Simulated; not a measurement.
# Molecular dynamics, with input and output: C2H8ClNSi (part 1 of 3)

C2H8ClNSi, computed with RHF/def2-SVP.

It belongs to a series of runs on one base structure; here: dynamics from the highest image of the converged band.

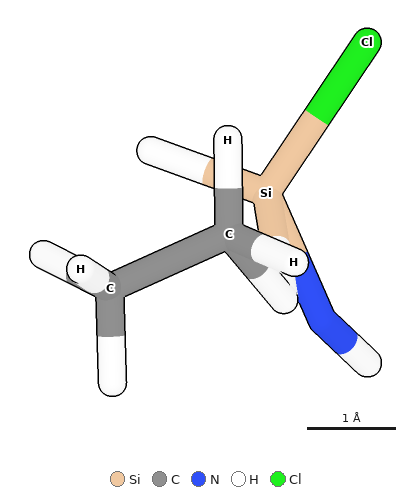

Fig. 1: The starting structure (stick view, seen at a tilt).

**The input**
```yaml
crystal:
  periodic: [false, false, false]
  atoms:
    - { symbol: Si, position_ang: [-0.888531, 1.185385, 0.096062] }
    - { symbol: C, position_ang: [0.807702, -0.108514, -0.024538] }
    - { symbol: C, position_ang: [0.624569, -1.521352, 0.528557] }
    - { symbol: "N", position_ang: [-1.365864, 0.699916, -1.363427] }
    - { symbol: H, position_ang: [-0.103526, 0.103131, -0.951662] }
    - { symbol: H, position_ang: [-1.405273, 0.772067, 1.407486] }
    - { symbol: Cl, position_ang: [-0.128361, 3.08884, 0.443377] }
    - { symbol: H, position_ang: [1.2318, 0.566693, 0.72592] }
    - { symbol: H, position_ang: [1.552462, -0.075414, -0.827373] }
    - { symbol: H, position_ang: [1.573521, -1.939542, 0.866983] }
    - { symbol: H, position_ang: [0.216504, -2.185681, -0.234063] }
    - { symbol: H, position_ang: [-0.06252, -1.533879, 1.375901] }
    - { symbol: H, position_ang: [-2.052481, 0.948349, -2.043122] }
basis:
  gaussian: { orbitals: def2-SVP }
hamiltonian:
  xc: hf
md:
  timestep: 0.5
  n_steps: 200
  ensemble: nve
  temperature: 100.0
  initial_velocities: maxwell_boltzmann
  seed: 11835
```

Hardware: 2 threads of Arm Neoverse V2, 24 GiB of memory available, shared host.

Launch command:
```bash
dft run input.yaml --threads 2 --pin off --max-ram 3072MiB --backend cpu --events-out ev --progress --plain --runs-dir out
```

**Log**
```
Engine: dft, aarch64-unknown-linux-gnu
Functional definition: HF
  exchange = exact_x
  correlation = 0
1275 factors; integrals over basis functions are off by at most 4.2e-4 eV
mean field evaluation 1: about -24019.8207 eV, gradient 4.2e1 eV
mean field evaluation 2: about -24019.8831 eV, gradient 4.2e1 eV
mean field evaluation 4: about -24024.1672 eV, gradient 4.4e0 eV
mean field evaluation 8: about -24024.2316 eV, gradient 2.8e-4 eV
mean field -24024.23156018 eV, -882.8742256276 hartree, gradient 1.8e-5 eV, S^2 0.000000; 0 other end points of the search recorded, 0 dependent functions left out
the calculation of the forces begins
reference -24024.23156018 eV, -882.8742256276 hartree; 29, 29 occupied and 89, 89 virtual orbitals, 1275 factors
md step     0: t =     0.00 fs  T =   100.0 K  F+E_penalty+E_count = -24024.23156018 eV  E_kin = 0.142186 eV  conserved = -24024.08937418 eV  (34 SCF iters)
these checks for a lower state are left out or cut short: starts, cluster_reference, orbital_swaps, neighbouring_geometries, increment
1275 factors; integrals over basis functions are off by at most 3.9e-4 eV
mean field evaluation 16: about -24024.2292 eV, gradient 2.2e-5 eV
mean field -24024.22917453 eV, -882.8741379568 hartree, gradient 2.3e-5 eV, S^2 0.000000; 0 other end points of the search recorded, 0 dependent functions left out
the calculation of the forces begins
reference -24024.22917453 eV, -882.8741379568 hartree; 29, 29 occupied and 89, 89 virtual orbitals, 1275 factors
md step     1: t =     0.50 fs  T =    98.3 K  F+E_penalty+E_count = -24024.22917453 eV  E_kin = 0.139827 eV  conserved = -24024.08934759 eV  (27 SCF iters)
[... from here on the SCF iterations and repeated set-up lines of each step are left out, up to the last step ...]
md step     2: t =     1.00 fs  T =    93.8 K  F+E_penalty+E_count = -24024.22261963 eV  E_kin = 0.133344 eV  conserved = -24024.08927588 eV  (28 SCF iters)
md step     3: t =     1.50 fs  T =    87.1 K  F+E_penalty+E_count = -24024.21302182 eV  E_kin = 0.123844 eV  conserved = -24024.08917817 eV  (28 SCF iters)
md step     4: t =     2.00 fs  T =    79.4 K  F+E_penalty+E_count = -24024.20191597 eV  E_kin = 0.112836 eV  conserved = -24024.08907994 eV  (28 SCF iters)
md step     5: t =     2.50 fs  T =    71.6 K  F+E_penalty+E_count = -24024.19084963 eV  E_kin = 0.101846 eV  conserved = -24024.08900353 eV  (28 SCF iters)
md step     6: t =     3.00 fs  T =    64.8 K  F+E_penalty+E_count = -24024.18102803 eV  E_kin = 0.092066 eV  conserved = -24024.08896235 eV  (28 SCF iters)
md step     7: t =     3.50 fs  T =    59.2 K  F+E_penalty+E_count = -24024.17310808 eV  E_kin = 0.084152 eV  conserved = -24024.08895613 eV  (28 SCF iters)
md step     8: t =     4.00 fs  T =    55.0 K  F+E_penalty+E_count = -24024.16719972 eV  E_kin = 0.078226 eV  conserved = -24024.08897324 eV  (28 SCF iters)
md step     9: t =     4.50 fs  T =    52.1 K  F+E_penalty+E_count = -24024.16304712 eV  E_kin = 0.074051 eV  conserved = -24024.08899594 eV  (28 SCF iters)
md step    10: t =     5.00 fs  T =    50.1 K  F+E_penalty+E_count = -24024.16030522 eV  E_kin = 0.071298 eV  conserved = -24024.08900758 eV  (27 SCF iters)
md step    11: t =     5.50 fs  T =    49.1 K  F+E_penalty+E_count = -24024.15880059 eV  E_kin = 0.069802 eV  conserved = -24024.08899825 eV  (27 SCF iters)
md step    12: t =     6.00 fs  T =    49.0 K  F+E_penalty+E_count = -24024.15868787 eV  E_kin = 0.069721 eV  conserved = -24024.08896733 eV  (28 SCF iters)
md step    13: t =     6.50 fs  T =    50.3 K  F+E_penalty+E_count = -24024.16046239 eV  E_kin = 0.071540 eV  conserved = -24024.08892239 eV  (28 SCF iters)
md step    14: t =     7.00 fs  T =    53.4 K  F+E_penalty+E_count = -24024.16484556 eV  E_kin = 0.075970 eV  conserved = -24024.08887574 eV  (28 SCF iters)
md step    15: t =     7.50 fs  T =    58.9 K  F+E_penalty+E_count = -24024.17259740 eV  E_kin = 0.083757 eV  conserved = -24024.08884031 eV  (28 SCF iters)
md step    16: t =     8.00 fs  T =    67.2 K  F+E_penalty+E_count = -24024.18432016 eV  E_kin = 0.095494 eV  conserved = -24024.08882653 eV  (28 SCF iters)
md step    17: t =     8.50 fs  T =    78.4 K  F+E_penalty+E_count = -24024.20030023 eV  E_kin = 0.111458 eV  conserved = -24024.08884268 eV  (28 SCF iters)
md step    18: t =     9.00 fs  T =    92.5 K  F+E_penalty+E_count = -24024.22039828 eV  E_kin = 0.131503 eV  conserved = -24024.08889478 eV  (28 SCF iters)
md step    19: t =     9.50 fs  T =   109.0 K  F+E_penalty+E_count = -24024.24397489 eV  E_kin = 0.154986 eV  conserved = -24024.08898855 eV  (30 SCF iters)
md step    20: t =    10.00 fs  T =   127.1 K  F+E_penalty+E_count = -24024.26982777 eV  E_kin = 0.180699 eV  conserved = -24024.08912894 eV  (29 SCF iters)
md step    21: t =    10.50 fs  T =   145.5 K  F+E_penalty+E_count = -24024.29615287 eV  E_kin = 0.206839 eV  conserved = -24024.08931340 eV  (29 SCF iters)
md step    22: t =    11.00 fs  T =   162.5 K  F+E_penalty+E_count = -24024.32062128 eV  E_kin = 0.231101 eV  conserved = -24024.08952014 eV  (35 SCF iters)
md step    23: t =    11.50 fs  T =   176.6 K  F+E_penalty+E_count = -24024.34074244 eV  E_kin = 0.251047 eV  conserved = -24024.08969557 eV  (37 SCF iters)
md step    24: t =    12.00 fs  T =   186.3 K  F+E_penalty+E_count = -24024.35467823 eV  E_kin = 0.264923 eV  conserved = -24024.08975567 eV  (35 SCF iters)
md step    25: t =    12.50 fs  T =   191.9 K  F+E_penalty+E_count = -24024.36244802 eV  E_kin = 0.272827 eV  conserved = -24024.08962124 eV  (35 SCF iters)
md step    26: t =    13.00 fs  T =   195.3 K  F+E_penalty+E_count = -24024.36697699 eV  E_kin = 0.277689 eV  conserved = -24024.08928807 eV  (29 SCF iters)
md step    27: t =    13.50 fs  T =   200.5 K  F+E_penalty+E_count = -24024.37397359 eV  E_kin = 0.285087 eV  conserved = -24024.08888701 eV  (29 SCF iters)
md step    28: t =    14.00 fs  T =   211.8 K  F+E_penalty+E_count = -24024.38984126 eV  E_kin = 0.301188 eV  conserved = -24024.08865306 eV  (30 SCF iters)
md step    29: t =    14.50 fs  T =   231.7 K  F+E_penalty+E_count = -24024.41818505 eV  E_kin = 0.329412 eV  conserved = -24024.08877340 eV  (28 SCF iters)
md step    30: t =    15.00 fs  T =   258.7 K  F+E_penalty+E_count = -24024.45712644 eV  E_kin = 0.367897 eV  conserved = -24024.08922924 eV  (28 SCF iters)
md step    31: t =    15.50 fs  T =   288.2 K  F+E_penalty+E_count = -24024.49964223 eV  E_kin = 0.409846 eV  conserved = -24024.08979585 eV  (28 SCF iters)
md step    32: t =    16.00 fs  T =   314.2 K  F+E_penalty+E_count = -24024.53691421 eV  E_kin = 0.446710 eV  conserved = -24024.09020451 eV  (28 SCF iters)
md step    33: t =    16.50 fs  T =   332.0 K  F+E_penalty+E_count = -24024.56238365 eV  E_kin = 0.472077 eV  conserved = -24024.09030678 eV  (35 SCF iters)
md step    34: t =    17.00 fs  T =   340.4 K  F+E_penalty+E_count = -24024.57411117 eV  E_kin = 0.483996 eV  conserved = -24024.09011500 eV  (35 SCF iters)
md step    35: t =    17.50 fs  T =   341.1 K  F+E_penalty+E_count = -24024.57473943 eV  E_kin = 0.484998 eV  conserved = -24024.08974137 eV  (35 SCF iters)
md step    36: t =    18.00 fs  T =   338.0 K  F+E_penalty+E_count = -24024.56986768 eV  E_kin = 0.480548 eV  conserved = -24024.08932001 eV  (27 SCF iters)
md step    37: t =    18.50 fs  T =   335.5 K  F+E_penalty+E_count = -24024.56600046 eV  E_kin = 0.477044 eV  conserved = -24024.08895628 eV  (27 SCF iters)
md step    38: t =    19.00 fs  T =   337.7 K  F+E_penalty+E_count = -24024.56884360 eV  E_kin = 0.480126 eV  conserved = -24024.08871745 eV  (28 SCF iters)
md step    39: t =    19.50 fs  T =   347.1 K  F+E_penalty+E_count = -24024.58218797 eV  E_kin = 0.493552 eV  conserved = -24024.08863613 eV  (28 SCF iters)
md step    40: t =    20.00 fs  T =   364.7 K  F+E_penalty+E_count = -24024.60734267 eV  E_kin = 0.518621 eV  conserved = -24024.08872132 eV  (28 SCF iters)
md step    41: t =    20.50 fs  T =   389.6 K  F+E_penalty+E_count = -24024.64297909 eV  E_kin = 0.554015 eV  conserved = -24024.08896399 eV  (29 SCF iters)
md step    42: t =    21.00 fs  T =   419.1 K  F+E_penalty+E_count = -24024.68530441 eV  E_kin = 0.595971 eV  conserved = -24024.08933386 eV  (29 SCF iters)
md step    43: t =    21.50 fs  T =   449.3 K  F+E_penalty+E_count = -24024.72860928 eV  E_kin = 0.638843 eV  conserved = -24024.08976669 eV  (35 SCF iters)
md step    44: t =    22.00 fs  T =   475.6 K  F+E_penalty+E_count = -24024.76636396 eV  E_kin = 0.676215 eV  conserved = -24024.09014943 eV  (34 SCF iters)
md step    45: t =    22.50 fs  T =   494.2 K  F+E_penalty+E_count = -24024.79303730 eV  E_kin = 0.702712 eV  conserved = -24024.09032575 eV  (34 SCF iters)
md step    46: t =    23.00 fs  T =   503.8 K  F+E_penalty+E_count = -24024.80647893 eV  E_kin = 0.716326 eV  conserved = -24024.09015288 eV  (34 SCF iters)
md step    47: t =    23.50 fs  T =   506.6 K  F+E_penalty+E_count = -24024.80994041 eV  E_kin = 0.720323 eV  conserved = -24024.08961726 eV  (36 SCF iters)
md step    48: t =    24.00 fs  T =   508.6 K  F+E_penalty+E_count = -24024.81203413 eV  E_kin = 0.723099 eV  conserved = -24024.08893468 eV  (30 SCF iters)
md step    49: t =    24.50 fs  T =   516.8 K  F+E_penalty+E_count = -24024.82330587 eV  E_kin = 0.734815 eV  conserved = -24024.08849050 eV  (28 SCF iters)
md step    50: t =    25.00 fs  T =   535.9 K  F+E_penalty+E_count = -24024.85047950 eV  E_kin = 0.761904 eV  conserved = -24024.08857556 eV  (30 SCF iters)
md step    51: t =    25.50 fs  T =   564.8 K  F+E_penalty+E_count = -24024.89222164 eV  E_kin = 0.803084 eV  conserved = -24024.08913756 eV  (30 SCF iters)
md step    52: t =    26.00 fs  T =   597.9 K  F+E_penalty+E_count = -24024.93990575 eV  E_kin = 0.850079 eV  conserved = -24024.08982647 eV  (35 SCF iters)
md step    53: t =    26.50 fs  T =   627.7 K  F+E_penalty+E_count = -24024.98275279 eV  E_kin = 0.892473 eV  conserved = -24024.09027974 eV  (34 SCF iters)
md step    54: t =    27.00 fs  T =   649.1 K  F+E_penalty+E_count = -24025.01331575 eV  E_kin = 0.922970 eV  conserved = -24024.09034556 eV  (34 SCF iters)
md step    55: t =    27.50 fs  T =   661.0 K  F+E_penalty+E_count = -24025.02998950 eV  E_kin = 0.939900 eV  conserved = -24024.09008901 eV  (34 SCF iters)
md step    56: t =    28.00 fs  T =   665.7 K  F+E_penalty+E_count = -24025.03625127 eV  E_kin = 0.946577 eV  conserved = -24024.08967446 eV  (34 SCF iters)
md step    57: t =    28.50 fs  T =   667.4 K  F+E_penalty+E_count = -24025.03825926 eV  E_kin = 0.949003 eV  conserved = -24024.08925667 eV  (35 SCF iters)
md step    58: t =    29.00 fs  T =   670.6 K  F+E_penalty+E_count = -24025.04243709 eV  E_kin = 0.953500 eV  conserved = -24024.08893679 eV  (30 SCF iters)
md step    59: t =    29.50 fs  T =   678.7 K  F+E_penalty+E_count = -24025.05381156 eV  E_kin = 0.965050 eV  conserved = -24024.08876169 eV  (30 SCF iters)
md step    60: t =    30.00 fs  T =   693.8 K  F+E_penalty+E_count = -24025.07517717 eV  E_kin = 0.986434 eV  conserved = -24024.08874337 eV  (31 SCF iters)
md step    61: t =    30.50 fs  T =   715.9 K  F+E_penalty+E_count = -24025.10684547 eV  E_kin = 1.017971 eV  conserved = -24024.08887490 eV  (30 SCF iters)
md step    62: t =    31.00 fs  T =   743.8 K  F+E_penalty+E_count = -24025.14673286 eV  E_kin = 1.057594 eV  conserved = -24024.08913884 eV  (30 SCF iters)
md step    63: t =    31.50 fs  T =   774.5 K  F+E_penalty+E_count = -24025.19066672 eV  E_kin = 1.101164 eV  conserved = -24024.08950241 eV  (31 SCF iters)
md step    64: t =    32.00 fs  T =   803.9 K  F+E_penalty+E_count = -24025.23297799 eV  E_kin = 1.143077 eV  conserved = -24024.08990146 eV  (35 SCF iters)
md step    65: t =    32.50 fs  T =   828.0 K  F+E_penalty+E_count = -24025.26759003 eV  E_kin = 1.177363 eV  conserved = -24024.09022726 eV  (36 SCF iters)
md step    66: t =    33.00 fs  T =   843.6 K  F+E_penalty+E_count = -24025.28975958 eV  E_kin = 1.199422 eV  conserved = -24024.09033775 eV  (35 SCF iters)
md step    67: t =    33.50 fs  T =   849.7 K  F+E_penalty+E_count = -24025.29822933 eV  E_kin = 1.208110 eV  conserved = -24024.09011885 eV  (36 SCF iters)
md step    68: t =    34.00 fs  T =   849.1 K  F+E_penalty+E_count = -24025.29682012 eV  E_kin = 1.207230 eV  conserved = -24024.08958972 eV  (36 SCF iters)
md step    69: t =    34.50 fs  T =   847.5 K  F+E_penalty+E_count = -24025.29394174 eV  E_kin = 1.204971 eV  conserved = -24024.08897076 eV  (38 SCF iters)
md step    70: t =    35.00 fs  T =   851.4 K  F+E_penalty+E_count = -24025.29916434 eV  E_kin = 1.210567 eV  conserved = -24024.08859718 eV  (31 SCF iters)
md step    71: t =    35.50 fs  T =   864.8 K  F+E_penalty+E_count = -24025.31823740 eV  E_kin = 1.229555 eV  conserved = -24024.08868202 eV  (36 SCF iters)
md step    72: t =    36.00 fs  T =   886.7 K  F+E_penalty+E_count = -24025.34997140 eV  E_kin = 1.260832 eV  conserved = -24024.08913968 eV  (36 SCF iters)
md step    73: t =    36.50 fs  T =   912.7 K  F+E_penalty+E_count = -24025.38745994 eV  E_kin = 1.297795 eV  conserved = -24024.08966485 eV  (36 SCF iters)
md step    74: t =    37.00 fs  T =   937.2 K  F+E_penalty+E_count = -24025.42255765 eV  E_kin = 1.332583 eV  conserved = -24024.08997452 eV  (37 SCF iters)
md step    75: t =    37.50 fs  T =   956.6 K  F+E_penalty+E_count = -24025.45017177 eV  E_kin = 1.360200 eV  conserved = -24024.08997141 eV  (36 SCF iters)
md step    76: t =    38.00 fs  T =   970.7 K  F+E_penalty+E_count = -24025.46991616 eV  E_kin = 1.380186 eV  conserved = -24024.08973047 eV  (36 SCF iters)
md step    77: t =    38.50 fs  T =   981.6 K  F+E_penalty+E_count = -24025.48515512 eV  E_kin = 1.395758 eV  conserved = -24024.08939752 eV  (37 SCF iters)
md step    78: t =    39.00 fs  T =   992.9 K  F+E_penalty+E_count = -24025.50085583 eV  E_kin = 1.411753 eV  conserved = -24024.08910256 eV  (36 SCF iters)
md step    79: t =    39.50 fs  T =  1007.6 K  F+E_penalty+E_count = -24025.52156329 eV  E_kin = 1.432639 eV  conserved = -24024.08892433 eV  (37 SCF iters)
md step    80: t =    40.00 fs  T =  1027.7 K  F+E_penalty+E_count = -24025.55010297 eV  E_kin = 1.461210 eV  conserved = -24024.08889332 eV  (37 SCF iters)
md step    81: t =    40.50 fs  T =  1053.6 K  F+E_penalty+E_count = -24025.58704017 eV  E_kin = 1.498034 eV  conserved = -24024.08900575 eV  (36 SCF iters)
md step    82: t =    41.00 fs  T =  1084.1 K  F+E_penalty+E_count = -24025.63068582 eV  E_kin = 1.541444 eV  conserved = -24024.08924143 eV  (37 SCF iters)
md step    83: t =    41.50 fs  T =  1116.7 K  F+E_penalty+E_count = -24025.67741259 eV  E_kin = 1.587843 eV  conserved = -24024.08956960 eV  (36 SCF iters)
md step    84: t =    42.00 fs  T =  1148.0 K  F+E_penalty+E_count = -24025.72217747 eV  E_kin = 1.632233 eV  conserved = -24024.08994444 eV  (36 SCF iters)
md step    85: t =    42.50 fs  T =  1173.8 K  F+E_penalty+E_count = -24025.75930173 eV  E_kin = 1.669008 eV  conserved = -24024.09029417 eV  (37 SCF iters)
md step    86: t =    43.00 fs  T =  1190.8 K  F+E_penalty+E_count = -24025.78364894 eV  E_kin = 1.693134 eV  conserved = -24024.09051529 eV  (35 SCF iters)
md step    87: t =    43.50 fs  T =  1196.8 K  F+E_penalty+E_count = -24025.79223341 eV  E_kin = 1.701738 eV  conserved = -24024.09049533 eV  (34 SCF iters)
md step    88: t =    44.00 fs  T =  1192.6 K  F+E_penalty+E_count = -24025.78586104 eV  E_kin = 1.695682 eV  conserved = -24024.09017926 eV  (34 SCF iters)
md step    89: t =    44.50 fs  T =  1181.6 K  F+E_penalty+E_count = -24025.76979359 eV  E_kin = 1.680139 eV  conserved = -24024.08965458 eV  (34 SCF iters)
md step    90: t =    45.00 fs  T =  1169.7 K  F+E_penalty+E_count = -24025.75225270 eV  E_kin = 1.663085 eV  conserved = -24024.08916773 eV  (34 SCF iters)
md step    91: t =    45.50 fs  T =  1161.6 K  F+E_penalty+E_count = -24025.74066334 eV  E_kin = 1.651671 eV  conserved = -24024.08899245 eV  (38 SCF iters)
md step    92: t =    46.00 fs  T =  1159.3 K  F+E_penalty+E_count = -24025.73762465 eV  E_kin = 1.648404 eV  conserved = -24024.08922081 eV  (40 SCF iters)
md step    93: t =    46.50 fs  T =  1160.4 K  F+E_penalty+E_count = -24025.73959438 eV  E_kin = 1.649916 eV  conserved = -24024.08967811 eV  (40 SCF iters)
md step    94: t =    47.00 fs  T =  1160.0 K  F+E_penalty+E_count = -24025.73944842 eV  E_kin = 1.649382 eV  conserved = -24024.09006630 eV  (40 SCF iters)
md step    95: t =    47.50 fs  T =  1153.9 K  F+E_penalty+E_count = -24025.73092341 eV  E_kin = 1.640747 eV  conserved = -24024.09017668 eV  (40 SCF iters)
md step    96: t =    48.00 fs  T =  1140.7 K  F+E_penalty+E_count = -24025.71184808 eV  E_kin = 1.621860 eV  conserved = -24024.08998846 eV  (40 SCF iters)
md step    97: t =    48.50 fs  T =  1121.8 K  F+E_penalty+E_count = -24025.68464112 eV  E_kin = 1.595024 eV  conserved = -24024.08961665 eV  (40 SCF iters)
md step    98: t =    49.00 fs  T =  1101.0 K  F+E_penalty+E_count = -24025.65468780 eV  E_kin = 1.565472 eV  conserved = -24024.08921530 eV  (40 SCF iters)
md step    99: t =    49.50 fs  T =  1082.5 K  F+E_penalty+E_count = -24025.62803666 eV  E_kin = 1.539136 eV  conserved = -24024.08890077 eV  (43 SCF iters)
md step   100: t =    50.00 fs  T =  1069.6 K  F+E_penalty+E_count = -24025.60955110 eV  E_kin = 1.520821 eV  conserved = -24024.08873049 eV  (31 SCF iters)
md step   101: t =    50.50 fs  T =  1064.2 K  F+E_penalty+E_count = -24025.60192330 eV  E_kin = 1.513212 eV  conserved = -24024.08871167 eV  (31 SCF iters)
md step   102: t =    51.00 fs  T =  1066.7 K  F+E_penalty+E_count = -24025.60545991 eV  E_kin = 1.516631 eV  conserved = -24024.08882933 eV  (32 SCF iters)
md step   103: t =    51.50 fs  T =  1075.5 K  F+E_penalty+E_count = -24025.61831034 eV  E_kin = 1.529256 eV  conserved = -24024.08905420 eV  (31 SCF iters)
md step   104: t =    52.00 fs  T =  1088.4 K  F+E_penalty+E_count = -24025.63691393 eV  E_kin = 1.547561 eV  conserved = -24024.08935301 eV  (32 SCF iters)
md step   105: t =    52.50 fs  T =  1102.0 K  F+E_penalty+E_count = -24025.65657565 eV  E_kin = 1.566899 eV  conserved = -24024.08967698 eV  (32 SCF iters)
md step   106: t =    53.00 fs  T =  1112.9 K  F+E_penalty+E_count = -24025.67230074 eV  E_kin = 1.582351 eV  conserved = -24024.08995001 eV  (30 SCF iters)
```

The run behind this (13 atoms in its input) took 4.2 min of wall time on 2 threads of Arm Neoverse V2. The machine was shared, so the time is rough. The program was a development build.
